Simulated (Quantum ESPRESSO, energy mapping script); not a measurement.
# MnCl2 monolayer: exchange couplings from total energies

Aim: the exchange couplings of MnCl2 monolayer from the energies of a few collinear orders, and the ordering temperature that they give.

Program: Quantum ESPRESSO 7.5. Level of theory: PBE with U = 4.6 eV on Mn d, ortho-atomic projectors; plane waves, U on orthogonalised atomic orbitals unless named otherwise, collinear spin, no spin–orbit coupling. Results are calculated unless marked as measured.

## 1. The structure

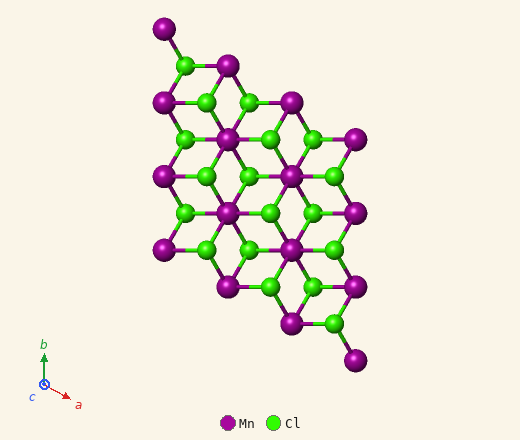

The starting structure, seen from above (manganese purple, chlorine green). 3×3×1 cells are drawn. Some periodic images of atoms are drawn too.

The cell holds 3 atoms: 1 Mn and 2 Cl. Cell: a = 3.686 Å, b = 3.686 Å, c = 17.912 Å, α = 90.0°, β = 90.0°, γ = 120.0°. It derives from MnCl2. one layer cut from the bulk crystal, unrelaxed, 15 A of vacuum. Vacuum lies along c.

Coordinates:

```cif
data_structure
_symmetry_space_group_name_H-M 'P 1'
_symmetry_Int_Tables_number 1
_cell_length_a 3.6860
_cell_length_b 3.6860
_cell_length_c 17.9117
_cell_angle_alpha 90.000
_cell_angle_beta 90.000
_cell_angle_gamma 120.000
_cell_volume 210.75
loop_
_atom_site_label
_atom_site_type_symbol
_atom_site_fract_x
_atom_site_fract_y
_atom_site_fract_z
_atom_site_occupancy
Mn1 Mn 0.00000 0.00000 0.50000 1
Cl2 Cl 0.66667 0.33333 0.58128 1
Cl3 Cl 0.33333 0.66667 0.41872 1
```

The U corrects the self-interaction that lets semilocal functionals spread d and f electrons too far. Its value here is typed, not computed. These runs use Quantum ESPRESSO.

## 2. Which atoms carry moments

One run in the crystal's own cell, under PBE with U = 3.4 eV on Mn d, ortho-atomic projectors, Quantum ESPRESSO with GBRV potentials, shows which elements keep a moment. Transition or f elements with 0.3 μB or more enter the spin model; moments induced on other atoms do not.

File pw.in:

```
&control
  calculation = 'scf'
  prefix = 'pw'
  outdir = './tmp/'
  pseudo_dir = './pseudo/'
  verbosity = 'low'
/
&system
  ibrav = 0
  nat = 3
  ntyp = 2
  ecutwfc = 45
  ecutrho = 360
  nbnd = 25
  occupations = 'smearing'
  smearing = 'fd'
  degauss = 0.00367493
  nspin = 2
  starting_magnetization(1) = 0.3000
/
&electrons
  conv_thr = 7.5e-09
  electron_maxstep = 120
  mixing_beta = 0.3
  mixing_mode = 'plain'
/
ATOMIC_SPECIES
  Mn 54.9380 Mn.upf
  Cl 35.4500 Cl.upf
CELL_PARAMETERS angstrom
  3.68600021 0.00000000 0.00000000
  -1.84300010 3.19216982 0.00000000
  0.00000000 0.00000000 17.91166700
ATOMIC_POSITIONS crystal
  Mn 0.00000000 0.00000000 0.50000000
  Cl 0.66666667 0.33333333 0.58127800
  Cl 0.33333333 0.66666667 0.41872200
K_POINTS automatic
  7 7 1 0 0 0
HUBBARD {ortho-atomic}
U Mn-3d 3.4
```

Launch:

```console
$ OMP_NUM_THREADS=1 mpirun -n 4 pw.x -nk 4 -in pw.in > pw.out
```

Log:

```text
Program PWSCF v.7.5 starts
[...]
unit-cell volume          =    1422.2435 (a.u.)^3
     number of atoms/cell      =            3
[...]
number of electrons       =        29.00
     number of Kohn-Sham states=           25
     kinetic-energy cutoff     =      45.0000  Ry
     charge density cutoff     =     360.0000  Ry
     scf convergence threshold =      7.5E-09
[...]
Exchange-correlation=  SLA  PW   PBX  PBC
[...]
Hubbard projectors: ortho-atomic
     Hubbard parameters of DFT+U (Dudarev formulation) in eV:
[...]
atomic species   magnetization
[...]
12 Sym. Ops., with inversion, found
[...]
number of k points=     8  Fermi-Dirac smearing, width (Ry)=  0.0037
[...]
Number of occupied Hubbard levels =    5.0000
     Atomic wfc used for Hubbard projectors are orthogonalized
[...]
iteration #  1     ecut=    45.00 Ry     beta= 0.30
[...]
Number of occupied Hubbard levels =    5.1164
[...]
total energy              =    -277.95515430 Ry
     estimated scf accuracy    <       0.20312894 Ry
     total magnetization       =     5.00 Bohr mag/cell
     absolute magnetization    =     5.00 Bohr mag/cell
     iteration #  2     ecut=    45.00 Ry     beta= 0.30
[...]
total energy              =    -277.98872481 Ry
     estimated scf accuracy    <       0.02384099 Ry
     total magnetization       =     5.00 Bohr mag/cell
     absolute magnetization    =     5.00 Bohr mag/cell
     iteration #  3     ecut=    45.00 Ry     beta= 0.30
[...]
total energy              =    -277.99538780 Ry
     estimated scf accuracy    <       0.00841942 Ry
     total magnetization       =     5.00 Bohr mag/cell
     absolute magnetization    =     5.00 Bohr mag/cell
[...]
total energy              =    -277.99729241 Ry
[...]
iteration # 10     ecut=    45.00 Ry     beta= 0.30
[...]
total energy              =    -277.99729257 Ry
     estimated scf accuracy    <       0.00000002 Ry
     total magnetization       =     5.00 Bohr mag/cell
     absolute magnetization    =     5.00 Bohr mag/cell
     iteration # 11     ecut=    45.00 Ry     beta= 0.30
[...]
Magnetic moment per site  (integrated on atomic sphere of radius R)
     atom   1 (R=0.289)  charge= 13.0605  magn=  4.5125
     atom   2 (R=0.289)  charge=  5.6967  magn=  0.0672
     atom   3 (R=0.289)  charge=  5.6967  magn=  0.0672
     End of self-consistent calculation
     =================== HUBBARD OCCUPATIONS ===================
     ------------------------ ATOM    1 ------------------------
     Tr[ns(  1)] (up, down, total) =   4.98805  0.23848  5.22652
     Atomic magnetic moment for atom   1 =   4.74957
     SPIN  1
     eigenvalues:
       0.997  0.997  0.998  0.998  0.998
     eigenvectors (columns):
       0.000  0.000 -0.000  0.000  1.000
       0.065 -0.804  0.484 -0.338  0.000
[...]
occupation matrix ns (before diag.):
[...]
SPIN  2
     eigenvalues:
[...]
eigenvectors (columns):
[...]
occupation matrix ns (before diag.):
[...]
0.000 -0.000 -0.035  0.045 -0.000
      -0.000 -0.035  0.000 -0.000  0.045
     Number of occupied Hubbard levels =    5.2265
 ------ SPIN UP ------------
          k = 0.0000 0.0000 0.0000 (  7255 PWs)   bands (ev):
   -84.2834 -53.0118 -53.0118 -53.0114 -17.9962 -17.4426  -8.1677  -7.8916
    -7.8916  -6.9362  -6.9362  -5.9655  -5.0740  -4.6929  -4.6929  -3.5880
    -3.5880   0.7356   2.3653   3.1983   3.3732   4.3026   5.3123   5.7358
     5.7358
          k = 0.0000 0.1650 0.0000 (  7279 PWs)   bands (ev):
[...]
6.0403
          k = 0.0000 0.3299 0.0000 (  7263 PWs)   bands (ev):
[...]
6.3111
[...]
------ SPIN DOWN ----------
[...]
k = 0.1429 0.5774 0.0000 (  7206 PWs)   bands (ev):
[...]
7.1070
          k = 0.2857 0.4949 0.0000 (  7240 PWs)   bands (ev):
[...]
-6.3662  -5.8117  -5.4474  -5.2434   0.8481   0.8886   1.0930   1.3420
     1.4529   3.7851   5.0189   5.0911   6.2444   6.5465   6.7164   6.8569
     7.2159
     the Fermi energy is    -0.9559 ev
!    total energy              =    -277.99729260 Ry
     estimated scf accuracy    <          1.3E-09 Ry
     smearing contrib. (-TS)   =      -0.00000000 Ry
     internal energy E=F+TS    =    -277.99729260 Ry
     The total energy is F=E-TS. E is the sum of the following terms:
     one-electron contribution =   -1022.19317811 Ry
     hartree contribution      =     511.31834350 Ry
     xc contribution           =     -45.63848505 Ry
     ewald contribution        =     278.48697573 Ry
     Hubbard energy            =       0.02905132 Ry
     total magnetization       =     5.00 Bohr mag/cell
     absolute magnetization    =     5.00 Bohr mag/cell
     convergence has been achieved in  11 iterations
=------------------------------------------------------------------------------=
   JOB DONE.
=------------------------------------------------------------------------------=
```

Elapsed: 31 s, on 4 MPI ranks of Arm Neoverse V1, shared host; peak memory 1.1 GiB.

Spin moment in the sphere by atom:

| atom | spin moment in the sphere (μB) |
| --- | --- |
| Mn1 | 4.51 |
| Cl2 | 0.07 |
| Cl3 | 0.07 |

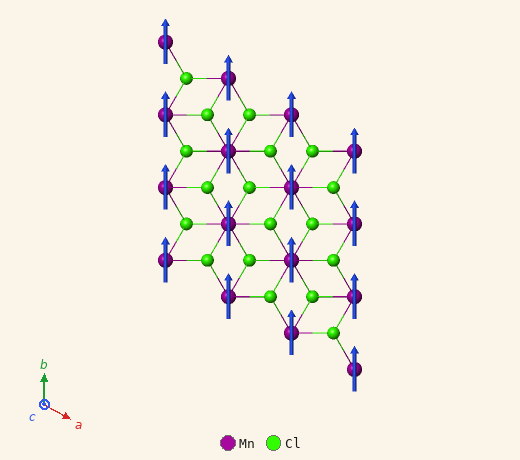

Spin moment in the sphere as arrows, the longest 4.51 μB. Up and down stand for the sign. Arrows give size and sign along the axis of quantisation, drawn up and down the page. 3×3×1 cells are drawn. Some periodic images of atoms are drawn too.

The run ends ferromagnetic; Mn carries the moments.

## 3. Parallel start in cell A (6 atoms)

Each cell gets its own parallel run on the same mesh, so that most of the mesh error cancels in the differences.

The potential files are GBRV's for PBE; pw.x takes the functional from them.

File pw.in:

```
&control
  calculation = 'scf'
  prefix = 'pw'
  outdir = './tmp/'
  pseudo_dir = './pseudo/'
  verbosity = 'low'
/
&system
  ibrav = 0
  nat = 6
  ntyp = 2
  ecutwfc = 45
  ecutrho = 360
  nbnd = 46
  occupations = 'smearing'
  smearing = 'fd'
  degauss = 0.00367493
  nspin = 2
  starting_magnetization(1) = 0.3000
/
&electrons
  conv_thr = 1.5e-08
  electron_maxstep = 120
  mixing_beta = 0.3
  mixing_mode = 'plain'
/
ATOMIC_SPECIES
  Mn 54.9380 Mn.upf
  Cl 35.4500 Cl.upf
CELL_PARAMETERS angstrom
  3.68600021 0.00000000 0.00000000
  -3.68600021 6.38433964 0.00000000
  0.00000000 0.00000000 17.91166700
ATOMIC_POSITIONS crystal
  Mn 0.00000000 0.00000000 0.50000000
  Mn 0.00000000 0.50000000 0.50000000
  Cl 0.66666667 0.16666667 0.58127800
  Cl 0.66666667 0.66666667 0.58127800
  Cl 0.33333333 0.33333333 0.41872200
  Cl 0.33333333 0.83333333 0.41872200
K_POINTS automatic
  8 4 1 0 0 0
HUBBARD {ortho-atomic}
U Mn-3d 4.6
```

Log:

```text
[banner, memory and clock lines left out]
Program PWSCF v.7.5 starts
[...]
unit-cell volume          =    2844.4870 (a.u.)^3
     number of atoms/cell      =            6
[...]
number of electrons       =        58.00
     number of Kohn-Sham states=           46
     kinetic-energy cutoff     =      45.0000  Ry
     charge density cutoff     =     360.0000  Ry
     scf convergence threshold =      1.5E-08
[...]
Exchange-correlation=  SLA  PW   PBX  PBC
[...]
Hubbard projectors: ortho-atomic
     Hubbard parameters of DFT+U (Dudarev formulation) in eV:
[...]
atomic species   magnetization
[...]
4 Sym. Ops., with inversion, found
[...]
number of k points=    13  Fermi-Dirac smearing, width (Ry)=  0.0037
[...]
Number of occupied Hubbard levels =   10.0000
     Atomic wfc used for Hubbard projectors are orthogonalized
[...]
iteration #  1     ecut=    45.00 Ry     beta= 0.30
[...]
Number of occupied Hubbard levels =   10.2135
[...]
total energy              =    -555.89476522 Ry
     estimated scf accuracy    <       0.40540795 Ry
     total magnetization       =    10.00 Bohr mag/cell
     absolute magnetization    =    10.00 Bohr mag/cell
     iteration #  2     ecut=    45.00 Ry     beta= 0.30
[...]
total energy              =    -555.95686502 Ry
     estimated scf accuracy    <       0.05182539 Ry
     total magnetization       =    10.00 Bohr mag/cell
     absolute magnetization    =    10.00 Bohr mag/cell
     iteration #  3     ecut=    45.00 Ry     beta= 0.30
[...]
total energy              =    -555.97129971 Ry
     estimated scf accuracy    <       0.01715332 Ry
     total magnetization       =    10.00 Bohr mag/cell
     absolute magnetization    =    10.00 Bohr mag/cell
     iteration #  4     ecut=    45.00 Ry     beta= 0.30
[...]
total energy              =    -555.97469498 Ry
     estimated scf accuracy    <       0.00303002 Ry
     total magnetization       =    10.00 Bohr mag/cell
     absolute magnetization    =    10.00 Bohr mag/cell
     iteration #  5     ecut=    45.00 Ry     beta= 0.30
[...]
total energy              =    -555.97507495 Ry
     estimated scf accuracy    <       0.00025619 Ry
     total magnetization       =    10.00 Bohr mag/cell
     absolute magnetization    =    10.00 Bohr mag/cell
     iteration #  6     ecut=    45.00 Ry     beta= 0.30
[...]
total energy              =    -555.97516533 Ry
     estimated scf accuracy    <       0.00004175 Ry
     total magnetization       =    10.00 Bohr mag/cell
     absolute magnetization    =    10.00 Bohr mag/cell
     iteration #  7     ecut=    45.00 Ry     beta= 0.30
[...]
total energy              =    -555.97517763 Ry
     estimated scf accuracy    <       0.00000247 Ry
     total magnetization       =    10.00 Bohr mag/cell
     absolute magnetization    =    10.00 Bohr mag/cell
     iteration #  8     ecut=    45.00 Ry     beta= 0.30
[...]
total energy              =    -555.97517949 Ry
     estimated scf accuracy    <       0.00000191 Ry
     total magnetization       =    10.00 Bohr mag/cell
     absolute magnetization    =    10.00 Bohr mag/cell
     iteration #  9     ecut=    45.00 Ry     beta= 0.30
[...]
total energy              =    -555.97518050 Ry
     estimated scf accuracy    <       0.00000146 Ry
     total magnetization       =    10.00 Bohr mag/cell
     absolute magnetization    =    10.00 Bohr mag/cell
     iteration # 10     ecut=    45.00 Ry     beta= 0.30
[...]
total energy              =    -555.97518065 Ry
     estimated scf accuracy    <       0.00000016 Ry
     total magnetization       =    10.00 Bohr mag/cell
     absolute magnetization    =    10.00 Bohr mag/cell
     iteration # 11     ecut=    45.00 Ry     beta= 0.30
[...]
Magnetic moment per site  (integrated on atomic sphere of radius R)
     atom   1 (R=0.289)  charge= 13.0504  magn=  4.5390
     atom   2 (R=0.289)  charge= 13.0504  magn=  4.5390
     atom   3 (R=0.289)  charge=  5.7009  magn=  0.0545
     atom   4 (R=0.289)  charge=  5.7009  magn=  0.0545
     atom   5 (R=0.289)  charge=  5.7009  magn=  0.0545
     atom   6 (R=0.289)  charge=  5.7009  magn=  0.0545
     End of self-consistent calculation
     =================== HUBBARD OCCUPATIONS ===================
     ------------------------ ATOM    1 ------------------------
     Tr[ns(  1)] (up, down, total) =   4.98937  0.21166  5.20103
     Atomic magnetic moment for atom   1 =   4.77772
     SPIN  1
     eigenvalues:
       0.997  0.997  0.998  0.998  0.998
     eigenvectors (columns):
      -0.000  0.000  0.000 -0.000 -1.000
       0.000  0.815 -0.000  0.580 -0.000
       0.815 -0.000 -0.580 -0.000 -0.000
      -0.580  0.000 -0.815 -0.000 -0.000
      -0.000 -0.580 -0.000  0.815 -0.000
     occupation matrix ns (before diag.):
       0.998 -0.000  0.000  0.000  0.000
      -0.000  0.998 -0.000  0.000  0.001
       0.000 -0.000  0.998  0.001  0.000
       0.000  0.000  0.001  0.998 -0.000
[...]
SPIN  2
     eigenvalues:
[...]
eigenvectors (columns):
[...]
occupation matrix ns (before diag.):
[...]
------------------------ ATOM    2 ------------------------
     Tr[ns(  2)] (up, down, total) =   4.98937  0.21166  5.20103
     Atomic magnetic moment for atom   2 =   4.77772
     SPIN  1
     eigenvalues:
[...]
eigenvectors (columns):
[...]
occupation matrix ns (before diag.):
[...]
SPIN  2
     eigenvalues:
[...]
eigenvectors (columns):
[...]
occupation matrix ns (before diag.):
       0.016 -0.000 -0.000  0.000  0.000
      -0.000  0.058 -0.000  0.000 -0.032
      -0.000 -0.000  0.058 -0.032  0.000
       0.000  0.000 -0.032  0.040 -0.000
       0.000 -0.032  0.000 -0.000  0.040
     Number of occupied Hubbard levels =   10.4021
 ------ SPIN UP ------------
          k = 0.0000 0.0000 0.0000 ( 14503 PWs)   bands (ev):
   -84.4221 -84.4218 -53.1537 -53.1496 -53.1481 -53.1481 -53.1468 -53.1461
   -17.9881 -17.4293 -17.4004 -17.3562  -8.7047  -8.5684  -8.4636  -8.4636
    -8.3178  -8.0940  -7.6505  -7.6505  -7.4785  -7.4154  -7.0661  -6.5748
    -6.2835  -5.6523  -5.5833  -5.0634  -4.6844  -4.6844  -4.0235  -3.8639
    -3.7286  -3.7286   0.7159   1.7527   2.3478   3.0080   3.2056   3.3784
     4.3088   5.0679   5.2524   5.3193   5.7035   5.7035
          k = 0.0000 0.1443 0.0000 ( 14540 PWs)   bands (ev):
   -84.4220 -84.4219 -53.1529 -53.1494 -53.1489 -53.1483 -53.1467 -53.1462
   -17.9123 -17.5069 -17.4139 -17.3527  -8.5546  -8.4907  -8.4383  -8.4119
    -8.3047  -8.1527  -7.7687  -7.7142  -7.6739  -7.5238  -6.8022  -6.4105
    -6.3580  -5.4934  -5.3996  -5.0036  -4.9492  -4.7634  -4.1388  -4.1022
    -3.8673  -3.7863   1.1798   1.9343   2.8912   3.0762   3.4008   3.6108
     4.3708   4.8789   4.9518   5.2422   5.5078   5.5665
          k = 0.0000-0.2887 0.0000 ( 14538 PWs)   bands (ev):
[...]
4.2669   4.2669   4.7176   4.7176   5.3151   5.3151
          k = 0.1250 0.0722 0.0000 ( 14500 PWs)   bands (ev):
[...]
4.3708   5.0396   5.2422   5.4222   5.5078   5.6812
          k = 0.1250 0.2165 0.0000 ( 14551 PWs)   bands (ev):
[...]
4.3436   4.3956   4.7883   5.1973   5.2636   5.5227
          k = 0.2500 0.1443 0.0000 ( 14508 PWs)   bands (ev):
[...]
4.3471   4.7176   5.3151   5.5556   5.8355   5.9507
          k = 0.2500 0.2887 0.0000 ( 14516 PWs)   bands (ev):
[...]
4.7882   4.7882   5.2636   5.2636   5.6404   5.6405
          k = 0.2500 0.0000 0.0000 ( 14523 PWs)   bands (ev):
[...]
4.3436   4.6554   5.1973   5.5227   6.0256   6.0864
          k = 0.3750 0.2165 0.0000 ( 14474 PWs)   bands (ev):
[...]
5.0396   5.4222   5.5665   5.6812   5.8241   6.0599
          k = 0.3750-0.0722 0.0000 ( 14488 PWs)   bands (ev):
[...]
4.7882   5.2635   5.6389   5.6802   6.0255   6.0862
          k =-0.5000-0.2887 0.0000 ( 14496 PWs)   bands (ev):
[...]
k =-0.5000-0.1443 0.0000 ( 14434 PWs)   bands (ev):
[...]
k =-0.5000-0.5774 0.0000 ( 14478 PWs)   bands (ev):
[...]
------ SPIN DOWN ----------
          k = 0.0000 0.0000 0.0000 ( 14503 PWs)   bands (ev):
[...]
k = 0.0000 0.1443 0.0000 ( 14540 PWs)   bands (ev):
[...]
k = 0.0000-0.2887 0.0000 ( 14538 PWs)   bands (ev):
[...]
k = 0.1250 0.0722 0.0000 ( 14500 PWs)   bands (ev):
[...]
k = 0.1250 0.2165 0.0000 ( 14551 PWs)   bands (ev):
[...]
k = 0.2500 0.1443 0.0000 ( 14508 PWs)   bands (ev):
[...]
k = 0.2500 0.2887 0.0000 ( 14516 PWs)   bands (ev):
[...]
k = 0.2500 0.0000 0.0000 ( 14523 PWs)   bands (ev):
[...]
k = 0.3750 0.2165 0.0000 ( 14474 PWs)   bands (ev):
[...]
5.5732   5.8432   5.8959   6.3247   6.3357   6.4643
          k = 0.3750-0.0722 0.0000 ( 14488 PWs)   bands (ev):
[...]
5.4132   5.6251   6.1531   6.2485   6.4528   6.5415
          k =-0.5000-0.2887 0.0000 ( 14496 PWs)   bands (ev):
[...]
5.9048   5.9048   6.6730   6.6730   6.8833   6.8833
          k =-0.5000-0.1443 0.0000 ( 14434 PWs)   bands (ev):
[...]
5.8432   5.8432   6.3247   6.3247   6.4645   6.4646
          k =-0.5000-0.5774 0.0000 ( 14478 PWs)   bands (ev):
   -79.1606 -79.1606 -48.0097 -48.0097 -48.0066 -48.0066 -47.9954 -47.9954
   -17.2995 -17.2995 -17.1472 -17.1472  -7.0385  -7.0385  -6.6241  -6.6241
    -6.1473  -6.1473  -5.6143  -5.6143  -5.5134  -5.5134  -5.1298  -5.1298
     1.2520   1.2520   1.2553   1.2553   1.5247   1.5247   1.8046   1.8046
     1.8705   1.8705   3.7026   3.7026   4.8256   4.8256   4.8716   4.8716
     5.7457   5.7457   6.3767   6.3768   6.4947   6.6372
     the Fermi energy is    -1.2704 ev
!    total energy              =    -555.97518075 Ry
     estimated scf accuracy    <          5.0E-09 Ry
     smearing contrib. (-TS)   =       0.00000000 Ry
     internal energy E=F+TS    =    -555.97518075 Ry
     The total energy is F=E-TS. E is the sum of the following terms:
     one-electron contribution =   -2044.14031678 Ry
     hartree contribution      =    1022.40535788 Ry
     xc contribution           =     -91.28451720 Ry
     ewald contribution        =     556.97395147 Ry
     Hubbard energy            =       0.07034389 Ry
     total magnetization       =    10.00 Bohr mag/cell
     absolute magnetization    =    10.00 Bohr mag/cell
     convergence has been achieved in  11 iterations
```

It took 2.6 min on 4 MPI ranks; peak memory 2.4 GiB.

Spin moment in the sphere by atom:

| atom | spin moment in the sphere (μB) |
| --- | --- |
| Mn1 | 4.54 |
| Mn2 | 4.54 |
| Cl3 | 0.05 |
| Cl4 | 0.05 |
| Cl5 | 0.05 |
| Cl6 | 0.05 |

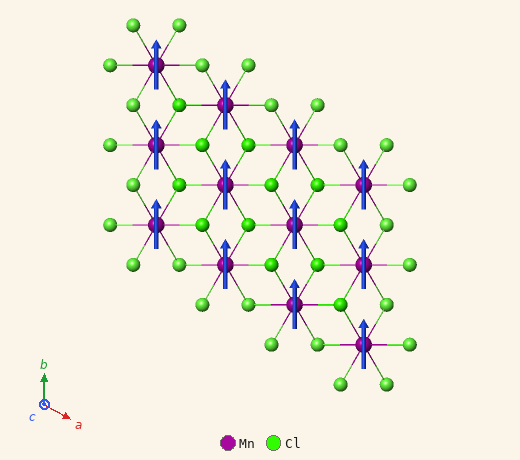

Spin moment in the sphere as arrows, the longest 4.54 μB. Up and down stand for the sign. Arrows give size and sign along the axis of quantisation, drawn up and down the page. 3×1×1 cells are drawn. Some periodic images of atoms are drawn too.

The run ends ferromagnetic.

(Continued in part 2 of 2.)

[Logs and program files are shortened in this print: banners, set-up blocks, solver, clock and traceback lines can be left out without a mark of their own.]

[Logs are printed without paths, hosts, clocks, repeated set-up lines and the standing remarks that a program may print on its own settings, such as how far it seeks lower states.]

[Hosts, paths, dates, database ids (printed as entryN), source tags and the programs' standing remarks are cut or masked in the printed files.]

[Where a cell is said to come from a database of computed structures, the database is the Materials Project.]
